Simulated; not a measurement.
## Electronic structure of C$_{2}$H$_{10}$N$_{2}$Zr in real space

The calculation's input:

```
crystal:
  periodic: [false, false, false]
  atoms:
    - {symbol: C, position_ang: [-2.023997, -0.085650, 0.529416]}
    - {symbol: C, position_ang: [0.930983, -1.734292, -0.710333]}
    - {symbol: N, position_ang: [1.114330, 0.737628, 1.674848]}
    - {symbol: "N", position_ang: [0.332297, 1.673525, -1.433515]}
    - {symbol: Zr, position_ang: [0.119442, 0.231270, -0.020657]}
    - {symbol: H, position_ang: [-2.556980, 0.859124, 0.743389]}
    - {symbol: H, position_ang: [-2.559107, -0.582283, -0.303003]}
    - {symbol: H, position_ang: [-2.141668, -0.728452, 1.421108]}
    - {symbol: H, position_ang: [0.980819, -2.479886, 0.104451]}
    - {symbol: H, position_ang: [1.949065, -1.654686, -1.134044]}
    - {symbol: H, position_ang: [0.279832, -2.157476, -1.499510]}
    - {symbol: H, position_ang: [1.120227, 0.132570, 2.495683]}
    - {symbol: H, position_ang: [1.667029, 1.563461, 1.890699]}
    - {symbol: H, position_ang: [-0.294277, 2.463028, -1.583568]}
    - {symbol: H, position_ang: [1.060304, 1.711318, -2.145567]}
basis:
  gaussian:
    orbitals: def2-SVPD
hamiltonian:
  xc: {name: PBE0}
output: {forces: true, orbitals: {seedname: orbitals}}
```

Run with:

```sh
dft run input.yaml --threads 2 --pin off --max-ram 6090MiB --events-out events.jsonl --progress --plain --runs-dir runs
```

Geometry: PBE0-D4/def2-SVP; core potentials replace the inner electrons of Zr.

These are results of isolated molecule in a Gaussian basis; Kohn-Sham density functional theory, functional PBE0, not measurements.

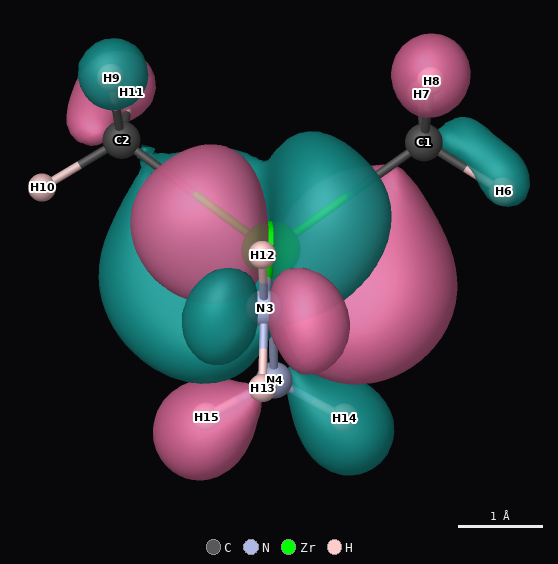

Figure 1. One frontier orbital at ±0.08 Å⁻³ᐟ² (teal and pink are the two phases), seen at a tilt.

> Which orbital is it: HOMO or LUMO?

The LUMO, at −0.40 eV. Its weight (Hirshfeld) is mainly on Zr5 (about 70 %) and N4 (about 5 %).

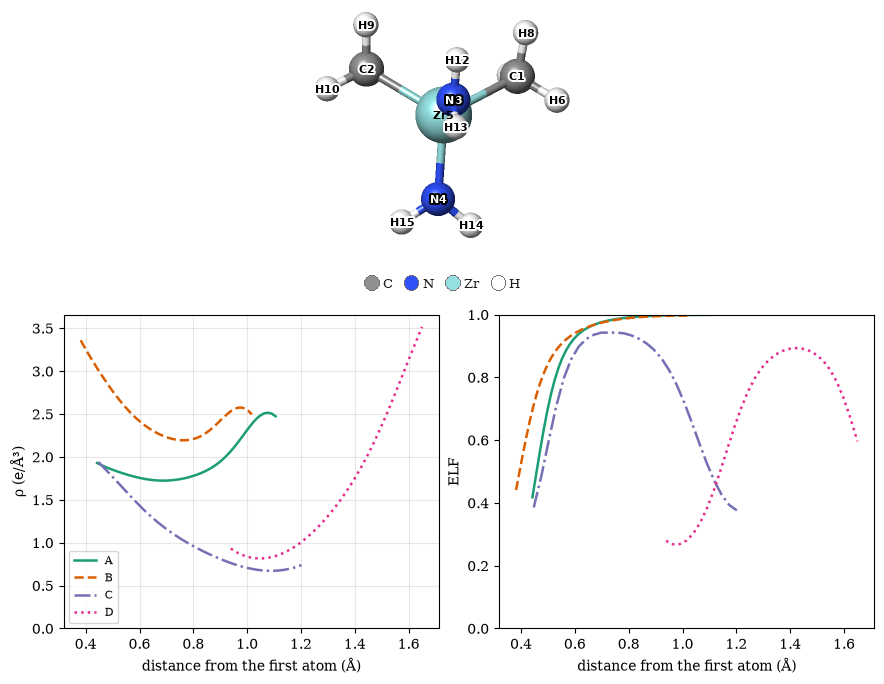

Figure 2. Electron density and ELF along straight lines between neighbouring atoms. The curves leave out the atomic cores. The structure is drawn too.

> Which curve belongs to which contact (C–H, C–Zr, N–H and Zr–N)? The first atom named is at distance zero.

Curve A: C–H (1.11 Å): the density is about 1.8 e/Å³ at the midpoint; the ELF climbs to about 1 towards the hydrogen, as it does in any bond to H: an ordinary covalent bond to hydrogen. Curve B: N–H (1.02 Å): ρ at the midpoint is about 2.7 e/Å³; the ELF climbs to about 1 towards the hydrogen: a covalent bond by its length. Curve C: C–Zr (2.24 Å): ρ is about 0.68 e/Å³ halfway; the ELF peaks at about 0.95 in the valence shell of C, 0.7 Å from its nucleus, and is about 0.45 at the midpoint. Curve D: Zr–N (2.03 Å): ρ at the midpoint is about 0.83 e/Å³; the ELF peaks at about 0.90 in the valence shell of N, 0.6 Å from its nucleus, and is about 0.30 at the midpoint.

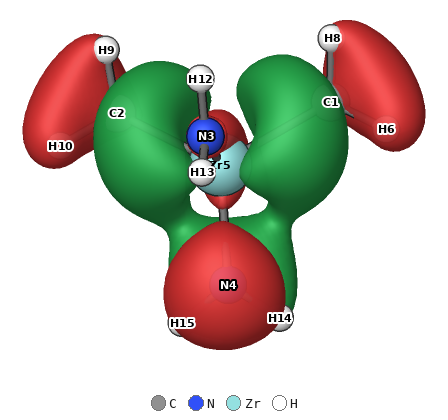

Figure 3. The HOMO−1 at ±0.08 Å⁻³ᐟ² (green and red are the two phases), seen at a tilt.

> What is the character of this orbital?

Its weight (Hirshfeld) is mainly on N4 (about 25 %), Zr5 (about 20 %), C1 (about 20 %) and C2 (about 20 %). Its energy is −7.21 eV.

Cost: a run of the calculation behind this (15 atoms in its input) needed 7.5 s of wall time on 2 threads of Arm Neoverse V2. The host was shared with other jobs. The program was a development build.
